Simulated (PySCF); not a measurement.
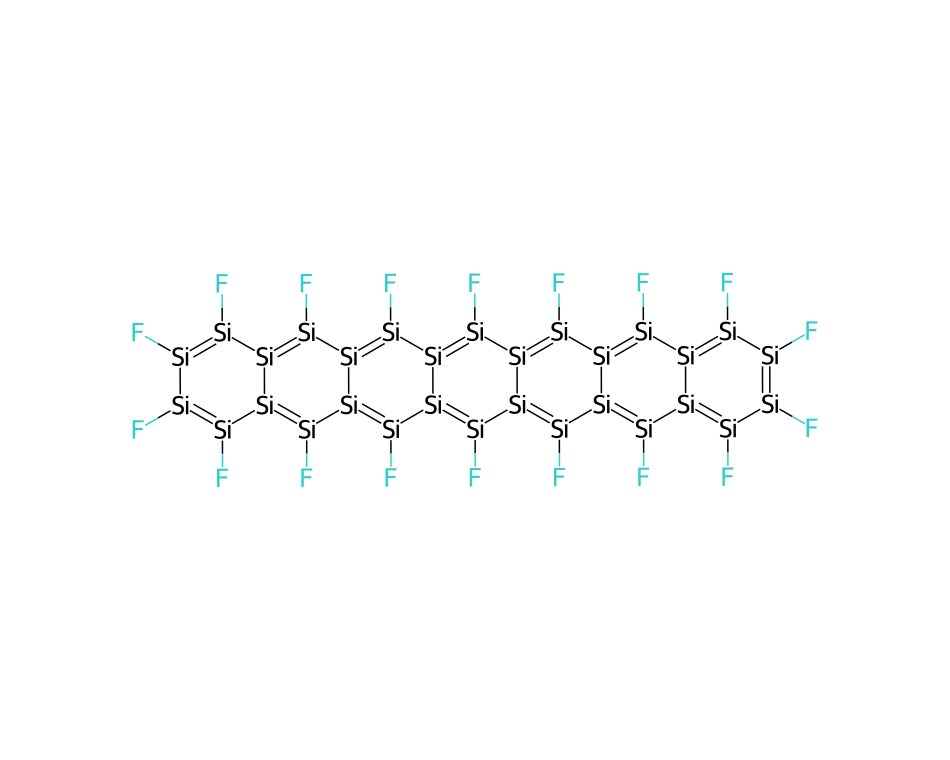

Source: calculation with PySCF.

2D structure.

Transcribe the drawing into SMILES.

Answer. F[si]1[si](F)[si](F)[si]2[si](F)[si]3[si](F)[si]4[si](F)[si]5[si](F)[si]6[si](F)[si]7[si](F)[si](F)[si](F)[si](F)[si]7[si](F)[si]6[si](F)[si]5[si](F)[si]4[si](F)[si]3[si](F)[si]2[si]1F

Give the formula, hydrogens included.

Answer. Si30F18.

Time and hardware: the PySCF run behind this (48 atoms in its input) needed 5.9 min of wall time on 8 threads of Arm Neoverse N1, with a peak memory of 6.9 GiB. The host was shared, so the time is rough.
